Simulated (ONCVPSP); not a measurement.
# Pseudopotential generation, with input and output: Au

- system: gold (Au, Z = 79), core [Kr] 4d10 4f14, reference valence 5s2 5p6 5d9 (an ion of charge +2), valence charge 19.
- method: ONCV potential, PBE, fully relativistic, made with ONCVPSP 4.0.1

## The input
```
# ATOM AND REFERENCE CONFIGURATION
# atsym  z   nc   nv     iexc    psfile
  Au 79.00   10    3        4      upf
#
#   n    l    f
    1    0    2.00
    2    0    2.00
    2    1    6.00
    3    0    2.00
    3    1    6.00
    3    2   10.00
    4    0    2.00
    4    1    6.00
    4    2   10.00
    4    3   14.00
    5    0    2.00
    5    1    6.00
    5    2    9.00
#
# PSEUDOPOTENTIAL AND OPTIMIZATION
# lmax
    2
#
#   l,   rc,      ep,       ncon, nbas, qcut
    0    1.40    0.00    4    8   10.80
    1    1.40    0.00    3    6   12.30
    2    2.30    0.00    3    8    7.70
#
# LOCAL POTENTIAL
# lloc, lpopt,  rc(5),   dvloc0
    4    5    1.15    6.00
#
# VANDERBILT-KLEINMAN-BYLANDER PROJECTORs
# l, nproj, debl
    0    2    3.00
    1    2    2.30
    2    2    2.80
#
# MODEL CORE CHARGE
# icmod, fcfact, rcfact
    3    2.75    1.65
#
# LOG DERIVATIVE ANALYSIS
# epsh1, epsh2, depsh
   -6.00    5.00    0.04
#
# OUTPUT GRID
# rlmax, drl
    6.00    0.01
#
# TEST CONFIGURATIONS
# ncnf
    4
# nvcnf
#   n    l    f
    4
    5    0    2.00
    5    1    6.00
    5    2   10.00
    6    0    1.00
#
    3
    5    0    2.00
    5    1    6.00
    5    2   10.00
#
    3
    5    0    2.00
    5    1    6.00
    5    2    8.00
#
    4
    5    0    1.00
    5    1    6.00
    5    2   10.00
    6    0    1.00
#
```

Hardware: 1 CPU thread, shared host.

Launched with:
```bash
oncvpspr.x < Au.dat > Au.out
```

## The program's output (extracts)
```
ONCVPSP  (Optimized Norm-Conservinng Vanderbilt PSeudopotential)
relativistic version 4.0.1

#   n    l    f        energy (Ha)
    1    0    2.00    -2.9648715D+03
    2    0    2.00    -5.2334059D+02
    2    1    6.00    -4.3433240D+02    -5.0180110D+02
    3    0    2.00    -1.2411629D+02
    3    1    6.00    -9.9561938D+01    -1.1445066D+02
    3    2   10.00    -8.0352066D+01    -8.3551236D+01
    4    0    2.00    -2.7562382D+01
    4    1    6.00    -1.9872287D+01    -2.3442551D+01
    4    2   10.00    -1.2477093D+01    -1.3141855D+01
    4    3   14.00    -3.7075636D+00    -3.8476423D+00
    5    0    2.00    -4.7666974D+00
    5    1    6.00    -2.8219432D+00    -3.4308760D+00
    5    2    9.00    -9.7962482D-01    -1.0423091D+00

Reference configufation results
  iterations    22
  all-electron total energy (Ha)   -1.90469699D+04

Begin loop to  construct optimized pseudo wave functions
and semi-local pseudopoentials for all angular momenta

WARNING wellstate: negative energy specified for n= 6 l=  0
WARNING scattering state with energy  0.25000000
WARNING will be used for the first projector

   Wellstate for l =  0  n =  7 kap= -1
     eigenvalue =   0.2500
     asymptotic potential =   0.7500
     half-point radius =  3.2776

Calculating optimized projector #   1

 for l=   0

    Fraction of norm inside rc  0.931056
    Optimizing pswf for qcut=  10.81 a_B^-1,  ecut=  58.48 Ha
    Residual kinetic energy error=  7.35D-08 Ha
 ERROR pspot:  first pseudo wave function has node,          program will stop
 ERROR pspot: try changing psp parameters for this l
```

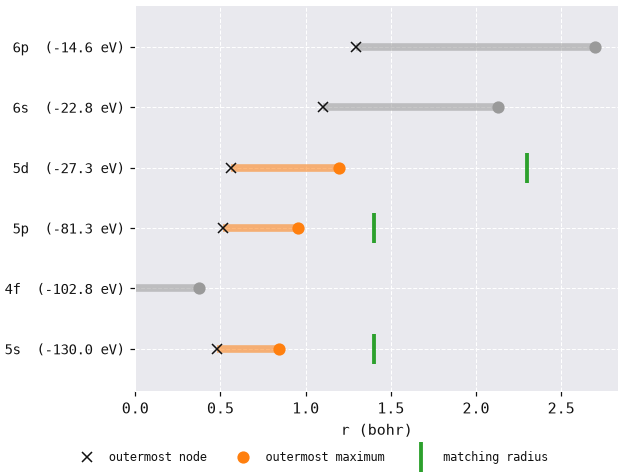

Figure 1. Outer shells of the all-electron reference atom: each bar runs from the outermost node (or the nucleus) to the outermost maximum of u(r); the tick is the radius chosen for the pseudo-wave. Shells without a tick have no pseudo-wave of their own. Levels, nodes and maxima are from ld1.x, scalar-relativistic.

- Radii against the shells: 5s: 1.40 bohr, outside the maximum; 5p: 1.40 bohr, outside the maximum; 5d: 2.30 bohr, outside the maximum.

## What the run reported

- outcome: ended with an error

## Diagnosis

The generator stopped with the message “ERROR pspot: first pseudo wave function has node, program will stop”. In words: the optimised pseudo-wave of the first projector has a node, so the radial equation cannot be inverted for a potential. It was at work on the s channel when it stopped.

Time and hardware: the ONCVPSP run behind this lasted 0.27 s of wall time on one thread (processor not recorded).
